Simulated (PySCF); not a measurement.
# How the numerical set-up moves the result for SbS⁻ (triplet)

Aim: see how much the energy and properties of SbS⁻ (triplet) depend on the numerical set-up.

The runs use PySCF 2.14.0; each script names its method and basis.

8 further runs of the same task are left out: 1 for a known fault of the program, 7 that didn't finish.

### 1 Where the work starts

SbS⁻ (triplet): 2 atoms, charge -1, spin multiplicity 3.

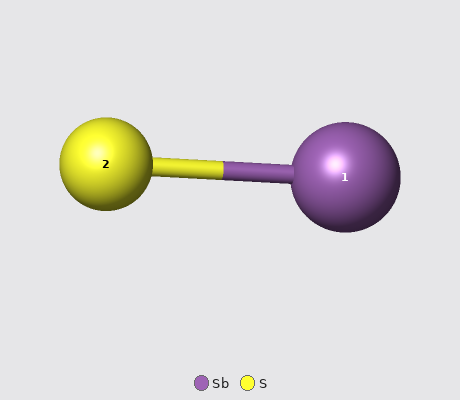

The starting geometry (antimony purple, sulfur yellow); atoms are numbered from 1 in the order of the file.

### 2 The run that the others are compared with

File input.py:

```python
from pyscf import gto, dft
from pyscf.geomopt.geometric_solver import optimize

mol = gto.M(
    atom='Sb 0 0 0; S 0 0 2.573',
    basis='lanl2dz',
    ecp={'Sb': 'lanl2dz', 'S': 'lanl2dz'},
    charge=-1,
    spin=2,
    verbose=3,
)
mf = dft.ROKS(mol, xc='wb97x')
mf.kernel()
g = mf.nuc_grad_method()
g.grid_response = True
mol_eq = optimize(g.as_scanner(), maxsteps=30)
print('optimised geometry (angstrom)')
print(mol_eq.tostring('raw'))
print('orbital energies (hartree):', mf.mo_energy[..., max(0, mol.nelec[1]-3):mol.nelec[0]+3].round(4))
```

Started as:

```
$ python input.py
```

The log of this run is left out.

Base result: at the starting geometry E(SCF) = -15.538097 Eh, optimised bond 2.395 Å in 5 steps; the optimisation lowers the energy by 0.185 eV.

The triplet is typed in the script; nothing here shows that it is the ground state.

### 3 Sbkjc

Variant 1 changes basis set: lanl2dz → sbkjc. The core potential changes with it: totals don't compare.

Edit input.py of step 2 so:

```diff
@@ -5,4 +5,4 @@
     atom='Sb 0 0 0; S 0 0 2.573',
-    basis='lanl2dz',
-    ecp={'Sb': 'lanl2dz', 'S': 'lanl2dz'},
+    basis='sbkjc',
+    ecp={'Sb': 'sbkjc', 'S': 'sbkjc'},
     charge=-1,
```

Started as:

```
$ python input.py
```

The log of the run:

```text
converged SCF energy = -15.6082396832212
input.py

Current date and time:

#|     Arguments passed to driver run_optimizer():      |#
logIni                    <dir>
maxiter                   30
----------------------------------------------------------
Custom engine selected.
Bonds will be generated from interatomic distances less than 1.20 times sum of covalent radii
6 internal coordinates being used (instead of 6 Cartesians)
Internal coordinate system (atoms numbered from 1):
Distance 1-2
Translation-X 1-2
Translation-Y 1-2
Translation-Z 1-2
Rotation-A 1-2
Rotation-B 1-2
Rotation-C 1-2
> ===== Optimization Info: ====
> Job type: Energy minimization
> Maximum number of optimization cycles: 30
> Initial / maximum trust radius (Angstrom): 0.100 / 0.300
> Convergence Criteria:
> Will converge when all 5 criteria are reached:
>  |Delta-E| < 1.00e-06
>  RMS-Grad  < 3.00e-04
>  Max-Grad  < 4.50e-04
>  RMS-Disp  < 1.20e-03
>  Max-Disp  < 1.80e-03
> === End Optimization Info ===

Geometry optimization cycle 1
Cartesian coordinates (Angstrom)
 Atom        New coordinates             dX        dY        dZ
  Sb   0.000000   0.000000   0.000000    0.000000  0.000000  0.000000
   S   0.000000   0.000000   2.573000    0.000000  0.000000  0.000000

WARN: Mole.unit (angstrom) is changed to Bohr

converged SCF energy = -15.6082396832184
--------------- ROKS_Scanner gradients ---------------
         x                y                z
0 Sb    -0.0000000000    -0.0000000000    -0.0413357605
1 S     0.0000000000     0.0000000000     0.0413357605
----------------------------------------------
cycle 1: E = -15.6082396832  dE = -15.6082  norm(grad) = 0.0584576
Step    0 : Gradient = 4.134e-02/4.134e-02 (rms/max) Energy = -15.6082396832
Hessian Eigenvalues: 5.00000e-02 5.00000e-02 5.00000e-02 ... 5.00000e-02 5.00000e-02 7.94779e-02

Geometry optimization cycle 2
Cartesian coordinates (Angstrom)
 Atom        New coordinates             dX        dY        dZ
  Sb   0.000000   0.000000   0.100000    0.000000  0.000000  0.100000
   S  -0.000000  -0.000000   2.473000   -0.000000 -0.000000 -0.100000
converged SCF energy = -15.6172044484316
--------------- ROKS_Scanner gradients ---------------
         x                y                z
0 Sb     0.0000000000    -0.0000000000    -0.0005588205
1 S    -0.0000000000     0.0000000000     0.0005588205
----------------------------------------------
cycle 2: E = -15.6172044484  dE = -0.00896477  norm(grad) = 0.000790292
Step    1 : Displace = 1.000e-01/1.000e-01 (rms/max) Trust = 1.000e-01 (=) Grad = 5.588e-04/5.588e-04 (rms/max) E (change) = -15.6172044484 (-8.965e-03) Quality = 0.901
Hessian Eigenvalues: 5.00000e-02 5.00000e-02 5.00000e-02 ... 5.00000e-02 5.00000e-02 1.07891e-01

Geometry optimization cycle 3
Cartesian coordinates (Angstrom)
 Atom        New coordinates             dX        dY        dZ
  Sb  -0.000000   0.000000   0.101370   -0.000000  0.000000  0.001370
   S   0.000000  -0.000000   2.471630    0.000000 -0.000000 -0.001370
converged SCF energy = -15.6172051603114
--------------- ROKS_Scanner gradients ---------------
         x                y                z
0 Sb    -0.0000000000     0.0000000000     0.0002738711
1 S     0.0000000000    -0.0000000000    -0.0002738711
----------------------------------------------
cycle 3: E = -15.6172051603  dE = -7.1188e-07  norm(grad) = 0.000387312
Step    2 : Displace = 1.370e-03/1.370e-03 (rms/max) Trust = 1.414e-01 (+) Grad = 2.739e-04/2.739e-04 (rms/max) E (change) = -15.6172051603 (-7.119e-07) Quality = 0.492
Hessian Eigenvalues: 5.00000e-02 5.00000e-02 5.00000e-02 ... 5.00000e-02 5.00000e-02 1.60767e-01

Geometry optimization cycle 4
Cartesian coordinates (Angstrom)
 Atom        New coordinates             dX        dY        dZ
  Sb   0.000000   0.000000   0.100920    0.000000 -0.000000 -0.000451
   S  -0.000000  -0.000000   2.472080   -0.000000  0.000000  0.000451
converged SCF energy = -15.6172054045252
--------------- ROKS_Scanner gradients ---------------
         x                y                z
0 Sb    -0.0000000000     0.0000000000    -0.0000009153
1 S     0.0000000000    -0.0000000000     0.0000009153
----------------------------------------------
cycle 4: E = -15.6172054045  dE = -2.44214e-07  norm(grad) = 1.29449e-06
Step    3 : Displace = 4.507e-04/4.507e-04 (rms/max) Trust = 1.414e-01 (=) Grad = 9.153e-07/9.153e-07 (rms/max) E (change) = -15.6172054045 (-2.442e-07) Quality = 1.047
Hessian Eigenvalues: 5.00000e-02 5.00000e-02 5.00000e-02 ... 5.00000e-02 5.00000e-02 1.60767e-01
Converged! =D

    #| If this code has benefited your research, please support us by citing: |#
    #| Wang, L.-P.; Song, C.C. (2016) "Geometry optimization made simple with |#
    #| translation and rotation coordinates", J. Chem, Phys. 144, 214108.     |#
    #|                                     |#
optimised geometry (angstrom)
Sb          0.00000000        0.00000000        0.10091970
S          -0.00000000       -0.00000000        2.47208030
orbital energies (hartree): [-0.1626 -0.1356 -0.1356  0.025   0.025   0.1987  0.3844  0.3844]
```

Run time: 5.1 s. Hardware: 1 thread, shared host.

Result: at the starting geometry E(SCF) = -15.608240 Eh, optimised bond 2.371 Å in 4 steps; the optimisation lowers the energy by 0.244 eV.

Relaxation path:

```
step  energy from step 1 (hartree)
   1                      0.000000
   2                     -0.008965
   3                     -0.008965
   4                     -0.008966
```

The bond:

```
  bond  before (Å)  after (Å)  change (Å)
Sb1–S2       2.573      2.371      -0.202
```

### 4 Integration grid (50, 194)

Variant 2 changes integration grid: default → (50, 194).

Edit input.py of step 2 so:

```diff
@@ -12,2 +12,3 @@
 mf = dft.ROKS(mol, xc='wb97x')
+mf.grids.atom_grid = (50, 194)
 mf.kernel()
```

Started as:

```
$ python input.py
```

The log of the run:

```text
converged SCF energy = -15.5378772204922
input.py

Current date and time:

#|     Arguments passed to driver run_optimizer():      |#
logIni                    <dir>
maxiter                   30
----------------------------------------------------------
Custom engine selected.
Bonds will be generated from interatomic distances less than 1.20 times sum of covalent radii
6 internal coordinates being used (instead of 6 Cartesians)
Internal coordinate system (atoms numbered from 1):
Distance 1-2
Translation-X 1-2
Translation-Y 1-2
Translation-Z 1-2
Rotation-A 1-2
Rotation-B 1-2
Rotation-C 1-2
> ===== Optimization Info: ====
> Job type: Energy minimization
> Maximum number of optimization cycles: 30
> Initial / maximum trust radius (Angstrom): 0.100 / 0.300
> Convergence Criteria:
> Will converge when all 5 criteria are reached:
>  |Delta-E| < 1.00e-06
>  RMS-Grad  < 3.00e-04
>  Max-Grad  < 4.50e-04
>  RMS-Disp  < 1.20e-03
>  Max-Disp  < 1.80e-03
> === End Optimization Info ===

Geometry optimization cycle 1
Cartesian coordinates (Angstrom)
 Atom        New coordinates             dX        dY        dZ
  Sb   0.000000   0.000000   0.000000    0.000000  0.000000  0.000000
   S   0.000000   0.000000   2.573000    0.000000  0.000000  0.000000

WARN: Mole.unit (angstrom) is changed to Bohr

converged SCF energy = -15.5378772204922
--------------- ROKS_Scanner gradients ---------------
         x                y                z
0 Sb    -0.0000000000     0.0000000000    -0.0364992356
1 S     0.0000000000    -0.0000000000     0.0364992356
----------------------------------------------
cycle 1: E = -15.5378772205  dE = -15.5379  norm(grad) = 0.0516177
Step    0 : Gradient = 3.650e-02/3.650e-02 (rms/max) Energy = -15.5378772205
Hessian Eigenvalues: 5.00000e-02 5.00000e-02 5.00000e-02 ... 5.00000e-02 5.00000e-02 7.94779e-02

Geometry optimization cycle 2
Cartesian coordinates (Angstrom)
 Atom        New coordinates             dX        dY        dZ
  Sb   0.000000  -0.000000   0.100000    0.000000 -0.000000  0.100000
   S  -0.000000   0.000000   2.473000   -0.000000  0.000000 -0.100000
converged SCF energy = -15.5445002739674
--------------- ROKS_Scanner gradients ---------------
         x                y                z
0 Sb     0.0000000000     0.0000000000     0.0069023604
1 S    -0.0000000000    -0.0000000000    -0.0069023604
----------------------------------------------
cycle 2: E = -15.544500274  dE = -0.00662305  norm(grad) = 0.00976141
Step    1 : Displace = 1.000e-01/1.000e-01 (rms/max) Trust = 1.000e-01 (=) Grad = 6.902e-03/6.902e-03 (rms/max) E (change) = -15.5445002740 (-6.623e-03) Quality = 0.816
Hessian Eigenvalues: 5.00000e-02 5.00000e-02 5.00000e-02 ... 5.00000e-02 5.00000e-02 1.14836e-01

Geometry optimization cycle 3
Cartesian coordinates (Angstrom)
 Atom        New coordinates             dX        dY        dZ
  Sb  -0.000000  -0.000000   0.084097   -0.000000 -0.000000 -0.015903
   S   0.000000   0.000000   2.488903    0.000000  0.000000  0.015903
converged SCF energy = -15.5446308153238
--------------- ROKS_Scanner gradients ---------------
         x                y                z
0 Sb    -0.0000000000     0.0000000000    -0.0024697288
1 S     0.0000000000    -0.0000000000     0.0024697288
----------------------------------------------
cycle 3: E = -15.5446308153  dE = -0.000130541  norm(grad) = 0.00349272
Step    2 : Displace = 1.590e-02/1.590e-02 (rms/max) Trust = 1.414e-01 (+) Grad = 2.470e-03/2.470e-03 (rms/max) E (change) = -15.5446308153 (-1.305e-04) Quality = 0.629
Hessian Eigenvalues: 5.00000e-02 5.00000e-02 5.00000e-02 ... 5.00000e-02 5.00000e-02 1.55925e-01

Geometry optimization cycle 4
Cartesian coordinates (Angstrom)
 Atom        New coordinates             dX        dY        dZ
  Sb  -0.000000  -0.000000   0.088287    0.000000 -0.000000  0.004191
   S   0.000000   0.000000   2.484713   -0.000000  0.000000 -0.004191
converged SCF energy = -15.5446510264584
--------------- ROKS_Scanner gradients ---------------
         x                y                z
0 Sb     0.0000000000    -0.0000000000    -0.0000920974
1 S    -0.0000000000     0.0000000000     0.0000920974
----------------------------------------------
cycle 4: E = -15.5446510265  dE = -2.02111e-05  norm(grad) = 0.000130245
Step    3 : Displace = 4.191e-03/4.191e-03 (rms/max) Trust = 1.414e-01 (=) Grad = 9.210e-05/9.210e-05 (rms/max) E (change) = -15.5446510265 (-2.021e-05) Quality = 1.033
Hessian Eigenvalues: 5.00000e-02 5.00000e-02 5.00000e-02 ... 5.00000e-02 5.00000e-02 1.50110e-01

Geometry optimization cycle 5
Cartesian coordinates (Angstrom)
 Atom        New coordinates             dX        dY        dZ
  Sb  -0.000000  -0.000000   0.088450   -0.000000  0.000000  0.000162
   S   0.000000   0.000000   2.484550    0.000000 -0.000000 -0.000162
converged SCF energy = -15.544651040736
--------------- ROKS_Scanner gradients ---------------
         x                y                z
0 Sb    -0.0000000000    -0.0000000000     0.0000014543
1 S     0.0000000000     0.0000000000    -0.0000014543
----------------------------------------------
cycle 5: E = -15.5446510407  dE = -1.42776e-08  norm(grad) = 2.0567e-06
Step    4 : Displace = 1.623e-04/1.623e-04 (rms/max) Trust = 2.000e-01 (+) Grad = 1.454e-06/1.454e-06 (rms/max) E (change) = -15.5446510407 (-1.428e-08) Quality = 0.505
Hessian Eigenvalues: 5.00000e-02 5.00000e-02 5.00000e-02 ... 5.00000e-02 5.00000e-02 1.50110e-01
Converged! =D

    #| If this code has benefited your research, please support us by citing: |#
    #| Wang, L.-P.; Song, C.C. (2016) "Geometry optimization made simple with |#
    #| translation and rotation coordinates", J. Chem, Phys. 144, 214108.     |#
    #|                                     |#
optimised geometry (angstrom)
Sb         -0.00000000       -0.00000000        0.08844974
S           0.00000000        0.00000000        2.48455026
orbital energies (hartree): [-0.1488 -0.1239 -0.1239  0.0379  0.0379  0.2235  0.5568  0.5604]
```

Wall time 2.8 s (1 thread, shared host).

This run: at the starting geometry E(SCF) = -15.537877 Eh (+0.0060 eV from the base), optimised bond 2.396 Å in 5 steps; the optimisation lowers the energy by 0.184 eV.

Along the way:

```
step  energy from step 1 (hartree)
   1                      0.000000
   2                     -0.006623
   3                     -0.006754
   4                     -0.006774
   5                     -0.006774
```

The bond:

```
  bond  before (Å)  after (Å)  change (Å)
Sb1–S2       2.573      2.396      -0.177
```

### 5 Integration grid 6

Variant 3 changes integration grid: default → 6.

Edit input.py of step 2 so:

```diff
@@ -12,2 +12,3 @@
 mf = dft.ROKS(mol, xc='wb97x')
+mf.grids.level = 6
 mf.kernel()
```

Started as:

```
$ python input.py
```

The log of the run:

```text
converged SCF energy = -15.5381022244188
input.py

Current date and time:

#|     Arguments passed to driver run_optimizer():      |#
logIni                    <dir>
maxiter                   30
----------------------------------------------------------
Custom engine selected.
Bonds will be generated from interatomic distances less than 1.20 times sum of covalent radii
6 internal coordinates being used (instead of 6 Cartesians)
Internal coordinate system (atoms numbered from 1):
Distance 1-2
Translation-X 1-2
Translation-Y 1-2
Translation-Z 1-2
Rotation-A 1-2
Rotation-B 1-2
Rotation-C 1-2
> ===== Optimization Info: ====
> Job type: Energy minimization
> Maximum number of optimization cycles: 30
> Initial / maximum trust radius (Angstrom): 0.100 / 0.300
> Convergence Criteria:
> Will converge when all 5 criteria are reached:
>  |Delta-E| < 1.00e-06
>  RMS-Grad  < 3.00e-04
>  Max-Grad  < 4.50e-04
>  RMS-Disp  < 1.20e-03
>  Max-Disp  < 1.80e-03
> === End Optimization Info ===

Geometry optimization cycle 1
Cartesian coordinates (Angstrom)
 Atom        New coordinates             dX        dY        dZ
  Sb   0.000000   0.000000   0.000000    0.000000  0.000000  0.000000
   S   0.000000   0.000000   2.573000    0.000000  0.000000  0.000000

WARN: Mole.unit (angstrom) is changed to Bohr

converged SCF energy = -15.5381022244179
--------------- ROKS_Scanner gradients ---------------
         x                y                z
0 Sb     0.0000000000    -0.0000000000    -0.0364558485
1 S    -0.0000000000     0.0000000000     0.0364558485
----------------------------------------------
cycle 1: E = -15.5381022244  dE = -15.5381  norm(grad) = 0.0515564
Step    0 : Gradient = 3.646e-02/3.646e-02 (rms/max) Energy = -15.5381022244
Hessian Eigenvalues: 5.00000e-02 5.00000e-02 5.00000e-02 ... 5.00000e-02 5.00000e-02 7.94779e-02

Geometry optimization cycle 2
Cartesian coordinates (Angstrom)
 Atom        New coordinates             dX        dY        dZ
  Sb  -0.000000   0.000000   0.100000   -0.000000  0.000000  0.100000
   S   0.000000  -0.000000   2.473000    0.000000 -0.000000 -0.100000
converged SCF energy = -15.5447655379007
--------------- ROKS_Scanner gradients ---------------
         x                y                z
0 Sb     0.0000000000    -0.0000000000     0.0066830166
1 S    -0.0000000000     0.0000000000    -0.0066830166
----------------------------------------------
cycle 2: E = -15.5447655379  dE = -0.00666331  norm(grad) = 0.00945121
Step    1 : Displace = 1.000e-01/1.000e-01 (rms/max) Trust = 1.000e-01 (=) Grad = 6.683e-03/6.683e-03 (rms/max) E (change) = -15.5447655379 (-6.663e-03) Quality = 0.822
Hessian Eigenvalues: 5.00000e-02 5.00000e-02 5.00000e-02 ... 5.00000e-02 5.00000e-02 1.14141e-01

Geometry optimization cycle 3
Cartesian coordinates (Angstrom)
 Atom        New coordinates             dX        dY        dZ
  Sb  -0.000000   0.000000   0.084508   -0.000000  0.000000 -0.015492
   S   0.000000  -0.000000   2.488492    0.000000 -0.000000  0.015492
converged SCF energy = -15.5448857543829
--------------- ROKS_Scanner gradients ---------------
         x                y                z
0 Sb    -0.0000000000     0.0000000000    -0.0023853323
1 S     0.0000000000    -0.0000000000     0.0023853323
----------------------------------------------
cycle 3: E = -15.5448857544  dE = -0.000120216  norm(grad) = 0.00337337
Step    2 : Displace = 1.549e-02/1.549e-02 (rms/max) Trust = 1.414e-01 (+) Grad = 2.385e-03/2.385e-03 (rms/max) E (change) = -15.5448857544 (-1.202e-04) Quality = 0.614
Hessian Eigenvalues: 5.00000e-02 5.00000e-02 5.00000e-02 ... 5.00000e-02 5.00000e-02 1.54880e-01

Geometry optimization cycle 4
Cartesian coordinates (Angstrom)
 Atom        New coordinates             dX        dY        dZ
  Sb  -0.000000   0.000000   0.088583    0.000000 -0.000000  0.004075
   S   0.000000  -0.000000   2.484417   -0.000000  0.000000 -0.004075
converged SCF energy = -15.5449050952871
--------------- ROKS_Scanner gradients ---------------
         x                y                z
0 Sb    -0.0000000000     0.0000000000    -0.0001079512
1 S     0.0000000000    -0.0000000000     0.0001079512
----------------------------------------------
cycle 4: E = -15.5449050953  dE = -1.93409e-05  norm(grad) = 0.000152666
Step    3 : Displace = 4.075e-03/4.075e-03 (rms/max) Trust = 1.414e-01 (=) Grad = 1.080e-04/1.080e-04 (rms/max) E (change) = -15.5449050953 (-1.934e-05) Quality = 1.053
Hessian Eigenvalues: 5.00000e-02 5.00000e-02 5.00000e-02 ... 5.00000e-02 5.00000e-02 1.47871e-01

Geometry optimization cycle 5
Cartesian coordinates (Angstrom)
 Atom        New coordinates             dX        dY        dZ
  Sb   0.000000   0.000000   0.088776    0.000000 -0.000000  0.000193
   S  -0.000000  -0.000000   2.484224   -0.000000  0.000000 -0.000193
converged SCF energy = -15.544905136022
--------------- ROKS_Scanner gradients ---------------
         x                y                z
0 Sb     0.0000000000     0.0000000000     0.0000019119
1 S    -0.0000000000    -0.0000000000    -0.0000019119
----------------------------------------------
cycle 5: E = -15.544905136  dE = -4.07349e-08  norm(grad) = 2.70379e-06
Step    4 : Displace = 1.932e-04/1.932e-04 (rms/max) Trust = 2.000e-01 (+) Grad = 1.912e-06/1.912e-06 (rms/max) E (change) = -15.5449051360 (-4.073e-08) Quality = 1.034
Hessian Eigenvalues: 5.00000e-02 5.00000e-02 5.00000e-02 ... 5.00000e-02 5.00000e-02 1.47871e-01
Converged! =D

    #| If this code has benefited your research, please support us by citing: |#
    #| Wang, L.-P.; Song, C.C. (2016) "Geometry optimization made simple with |#
    #| translation and rotation coordinates", J. Chem, Phys. 144, 214108.     |#
    #|                                     |#
optimised geometry (angstrom)
Sb          0.00000000        0.00000000        0.08877626
S          -0.00000000       -0.00000000        2.48422374
orbital energies (hartree): [-0.149  -0.1239 -0.1239  0.038   0.038   0.2233  0.5563  0.5604]
```

It took 14 s on 1 thread, shared host.

This run: at the starting geometry E(SCF) = -15.538102 Eh (-0.0002 eV from the base), optimised bond 2.395 Å in 5 steps; the optimisation lowers the energy by 0.185 eV.

The steps of the relaxation:

```
step  energy from step 1 (hartree)
   1                      0.000000
   2                     -0.006663
   3                     -0.006784
   4                     -0.006803
   5                     -0.006803
```

The bond:

```
  bond  before (Å)  after (Å)  change (Å)
Sb1–S2       2.573      2.395      -0.178
```

(Part 1 of 2 ends here.)
